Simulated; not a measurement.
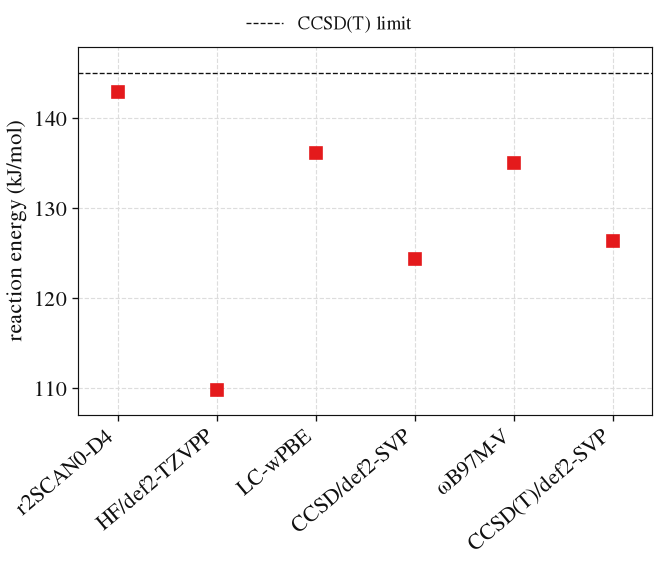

Electronic reaction energy of CH₇BSSi (BC[SiH2]S) + HF (F) → CH₅FSSi (FC[SiH2]S) + BH₃ (B) (SMILES in brackets) at several levels (functionals in def2-TZVPP unless a basis is named), isolated molecules at PBE0-D4 triple-zeta geometries, minima by their frequencies, no zero-point or thermal terms. The line is frozen-core CCSD(T) at the basis limit (MP2 extrapolated from triple and quadruple zeta, plus CCSD(T) less MP2 in a smaller set). No dispersion term is added to LC-wPBE. The distance of CCSD/def2-SVP and CCSD(T)/def2-SVP to the limit includes basis error. The limit lies 4.4 kJ/mol from CCSD(T)/def2-TZVPP, so the line itself is uncertain by a part of that.

Q: Which level comes closest to the line (CCSD(T) limit), and which misses most?

A: Closest r2SCAN0-D4 (142.9 kJ/mol), against 145.0 kJ/mol; farthest HF/def2-TZVPP (109.8 kJ/mol).

Q: Give the values.

A:
| level | kJ/mol | less CCSD(T) limit |
| --- | --- | --- |
| r2SCAN0-D4 | 142.9 | −2.1 |
| HF/def2-TZVPP | 109.8 | −35.2 |
| LC-wPBE | 136.1 | −8.9 |
| CCSD/def2-SVP | 124.3 | −20.7 |
| ωB97M-V | 135.0 | −10.1 |
| CCSD(T)/def2-SVP | 126.4 | −18.7 |
| CCSD(T) limit | 145.0 | 0.0 |

Note: one conformer of each flexible molecule.
